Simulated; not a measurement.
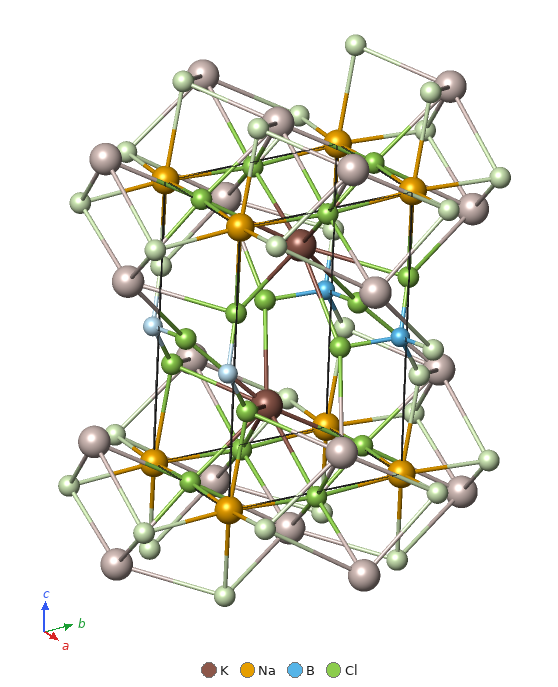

The crystal in a ball-and-stick representation, seen slightly off an axis. Atoms at the boundary of the unit cell (the box) are drawn once for each face, edge or corner they touch. Every bond is drawn to its end, so some atoms lie outside the box, in fainter colours.

K2NaBCl6, a = 5.595 Å, b = 5.595 Å, c = 9.034 Å, α = 84.69°, β = 84.63°, γ = 89.09°. Its origin is a structure type filled with these elements by a generator (whether the compound takes this form wasn't checked). Earlier steps of the study, as a rule a relaxation of our own, may have changed the cell and positions, so they can lie some per cent off the listed ones. It was the input of a calculation with the program.

This one geometry was computed with an electronic-structure code (DFT, plane waves, PAW) at three levels of theory: r2SCAN, PBEsol and PBE.

> How does the band gap change with the level of theory?

PBEsol: a gap of 4.75 eV, indirect; PBE: a gap of 4.85 eV, indirect; r2SCAN: a gap of 5.53 eV, indirect.

> Collect the results in a table.

| level | cutoff (eV) | k-mesh of the run's cell | gap (eV) | pressure (GPa) |
| --- | --- | --- | --- | --- |
| r2SCAN | 500 | 4×4×4 | 5.53 | -0.9 |
| PBEsol | 420 | 4×4×4 | 4.75 | -1.1 |
| PBE | 420 | 4×4×4 | 4.85 | 0.0 |

Gaps are taken on the k-mesh, the band path or extra points of each run.

Wall time of the runs with 10 atoms in the input: PBE single point, 87 s; PBEsol single point, 94 s; r2SCAN single point, 2.7 min. They ran on 4 threads of Arm Neoverse V2. The times give a sense of scale, and aren't a controlled comparison. The hosts were shared, so the times are rough. The program was a development build.
